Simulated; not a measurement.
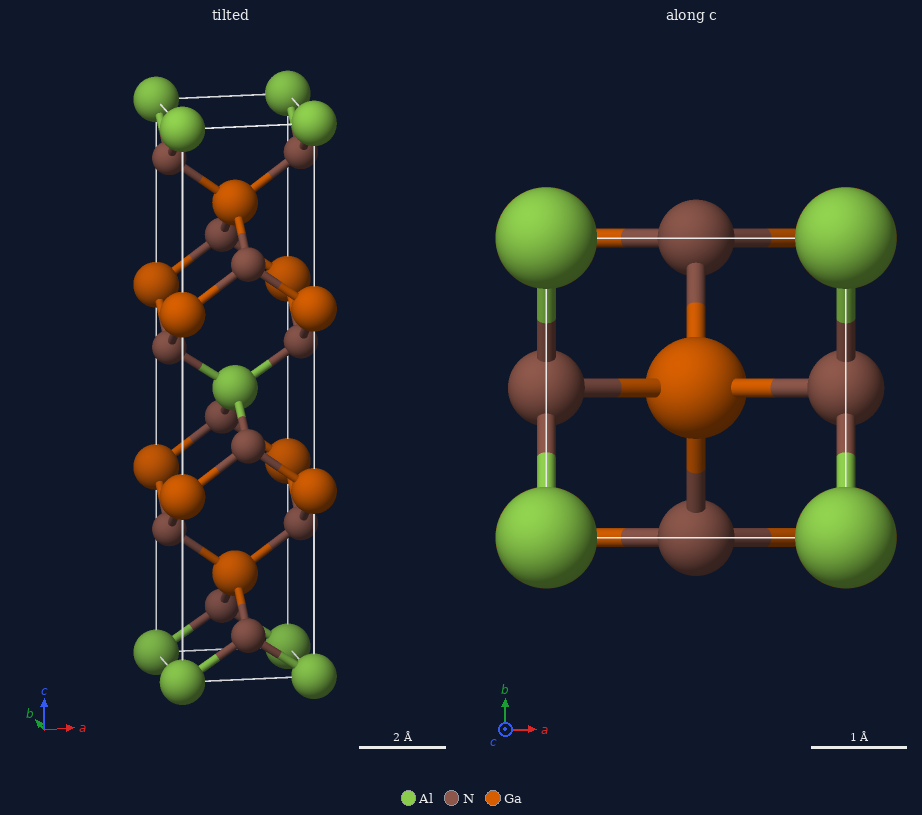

An orthographic ball-and-stick view of the structure, slightly off an axis and along the c axis. Lines trace the edges of the conventional unit cell.

AlGa2N3, space group I-4m2 (No. 119), a = 3.15 Å, b = 3.15 Å, c = 13.34 Å, α = 90.00°, β = 90.00°, γ = 90.00°.

Run with difference of finished runs, DFT, PBE, plane waves, PAW and these settings: an energy cutoff of 420 eV.

Question: What does the calculation say: metal or gapped?

Answer: A semiconductor at this level, with a gap of 2.45 eV.

The cell started as a structure type filled with these elements by a generator (whether the compound takes this form wasn't checked). Earlier steps of the study, as a rule a relaxation of our own, may have changed the cell and positions, so they can lie some per cent off the listed ones. It went into a calculation with the program.
